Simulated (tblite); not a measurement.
**SiHI3 (triiodosilane) at GFN2-xTB**

Aim: the vertical singlet–triplet gap of SiHI3 (triiodosilane) at GFN2-xTB, from 2 runs. 

The results are computed with tblite 0.8.0.

16 further runs of the same task are left out: 16 set aside as unsound or not needed.

### 1 Starting point

SiHI3 has 5 atoms, charge 0, and is taken as a singlet. As SMILES, `I[SiH](I)I`. The coordinates come from a PBE0-D4/def2-TZVP relaxation.

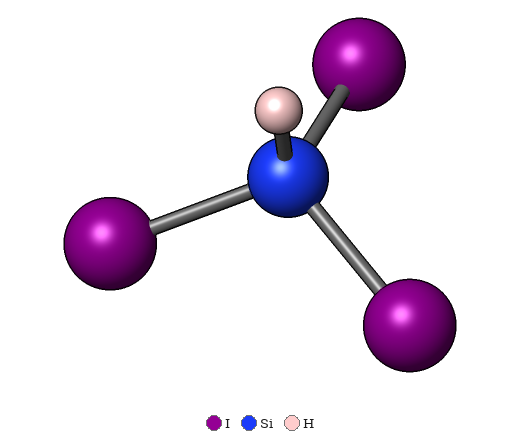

The structure, seen from a chosen angle (iodine purple, silicon blue, hydrogen pink).

### 2 Energy and gradient at GFN2-xTB

Contents of geom.xyz:

```xyz
5

I     -1.426940    -0.066360     1.904060
Si     0.055860     0.151940    -0.003930
I      1.948980    -1.350390     0.209480
I     -1.142650    -0.272080    -2.070450
H      0.564740     1.536890    -0.039160
```

Contents of calc.py:

```python
import json
import numpy as np
from ase.io import read
from tblite.ase import TBLite
from ase.units import Debye

system = read("geom.xyz")
start = system.get_positions()

system.calc = TBLite(
    method="GFN2-xTB",
    multiplicity=1,
    accuracy=0.1,
    spin_polarization=1.0,
    verbosity=0,
)
print(f"Potential energy: {system.get_potential_energy():.6f} eV")
print(f"Dipole: {np.linalg.norm(system.get_dipole_moment()) / Debye:.4f} D")
for a, q in zip(system, system.get_charges()):
    print(f"{a.symbol}{a.index + 1} {q:+.4f}")
print("Forces (eV/angstrom):")
for a, F in zip(system, system.get_forces()):
    print(f"{a.symbol:<2} {F[0]:11.6f} {F[1]:11.6f} {F[2]:11.6f}")
json.dump(dict(energy=system.get_potential_energy(), forces=system.get_forces().tolist(), dipole=system.get_dipole_moment().tolist(), charges=system.get_charges().tolist(),
               symbols=system.get_chemical_symbols(), start=start.tolist(), final=system.positions.tolist()), open("results.json", "w"))
```

Command:

```bash
$ python calc.py
```

The log of the run:

```text
Potential energy: -375.412208 eV
Dipole: 3.1871 D
I1 -0.1469
Si2 +0.5176
I3 -0.1468
I4 -0.1469
H5 -0.0770
Forces (eV/angstrom):
I    -0.331029   -0.060592    0.419916
Si    0.382667    1.044252   -0.026306
I     0.412724   -0.343618    0.047151
I    -0.268326   -0.105927   -0.454243
H    -0.196036   -0.534115    0.013482
```

Wall time 0.54 s (1 thread of Arm Neoverse V2, shared host); peak memory 0.09 GiB.

### 3 The triplet, same level

Contents of xtb_job.py:

```python
import json
import numpy as np
from tblite.interface import Calculator

symbols = ["I", "Si", "I", "I", "H"]
numbers = np.array([53, 14, 53, 53, 1])
positions = np.array([
    [-1.426940, -0.066360, 1.904060],
    [0.055860, 0.151940, -0.003930],
    [1.948980, -1.350390, 0.209480],
    [-1.142650, -0.272080, -2.070450],
    [0.564740, 1.536890, -0.039160],
]) / 0.5291772  # angstrom to bohr

tb = Calculator("GFN2-xTB", numbers, positions, charge=0, uhf=2)
tb.set("verbosity", 0)
tb.set("accuracy", 0.1)
tb.add("spin-polarization", 1.0)
result = tb.singlepoint()

print(f"Total energy: {result.get('energy') * 2625.4996:.8f} kJ/mol")
eps = np.atleast_2d(result.get("orbital-energies")) * 27.211386
occ = np.atleast_2d(result.get("orbital-occupations"))
filled = occ.sum(axis=0) if eps.shape[0] == 1 else occ[0]
homo = np.nonzero(filled > 0.5)[0].max()
print("  MO   occupation   energy/eV")
for i in range(max(0, homo - 4), min(eps.shape[1], homo + 5)):
    print(f"{i + 1:4d} {filled[i]:10.4f} {eps[0, i]:12.4f}")
mu = result.get("dipole") * 2.541746
print(f"dipole: {np.linalg.norm(mu):.4f} D, components " + " ".join(f"{c:.4f}" for c in mu))
q = result.get("charges")
g = result.get("gradient")
print("atom     charge      dE/dx        dE/dy        dE/dz   (Eh/bohr)")
for i, s in enumerate(symbols):
    print(f"{s:<2}{i + 1:<3} {q[i]:9.4f} {g[i, 0]:12.7f} {g[i, 1]:12.7f} {g[i, 2]:12.7f}")
print(f"gradient norm {np.linalg.norm(g):.6f} Eh/bohr")
out = {k: np.asarray(result.get(k)).tolist() for k in ("energy", "gradient", "charges", "dipole", "orbital-energies", "orbital-occupations")}
out.update(symbols=symbols, positions=(positions * 0.529177210903).tolist())
json.dump(out, open("results.json", "w"))
```

Command:

```bash
$ python xtb_job.py
```

The log of the run:

```text
Total energy: -35729.55578659 kJ/mol
  MO   occupation   energy/eV
  10     1.0000     -12.1189
  11     1.0000     -12.1188
  12     1.0000     -12.1175
  13     1.0000     -12.0706
  14     1.0000      -6.6884
  15     0.0000      -6.0182
  16     0.0000      -6.0180
  17     0.0000      -4.9715
  18     0.0000      -2.3648
dipole: 4.2461 D, components 1.4647 3.9842 -0.1011
atom     charge      dE/dx        dE/dy        dE/dz   (Eh/bohr)
I 1     -0.1168    0.0361850   -0.0093897   -0.0535390
Si2      0.4438   -0.0087196   -0.0237311    0.0005943
I 3     -0.1169   -0.0592263    0.0268966   -0.0056403
I 4     -0.1168    0.0281668   -0.0035748    0.0588356
H 5     -0.0933    0.0035940    0.0097990   -0.0002505
gradient norm 0.116375 Eh/bohr
```

Run time: 0.12 s. Hardware: 1 thread of Arm Neoverse V2, shared host.

### 4 Outcome

Level: GFN2-xTB.

| quantity | value |
| --- | --- |
| singlet: total energy | -13.79614 Eh |
| singlet: dipole moment | 3.19 D |
| singlet: largest force on an atom | 1.112 eV/Å |
| triplet: total energy | -13.60867 Eh |
| triplet: dipole moment | 4.25 D |
| triplet: HOMO energy (as the program lists it) | -6.69 eV |
| triplet: LUMO energy (as the program lists it) | -6.02 eV |
| triplet: largest force on an atom | 3.359 eV/Å |
| vertical energy of the triplet above the singlet | 5.101 eV |

**Reading.** At this shape the triplet lies 5.10 eV (118 kcal/mol) above the singlet. The largest force (singlet) is 1.11 eV/Å: the shape isn't a stationary point for this species at this level. Mulliken charges (singlet) run from -0.15 on I1 to +0.52 on Si2. Mulliken charges (triplet) run from -0.12 on I3 to +0.44 on Si2.
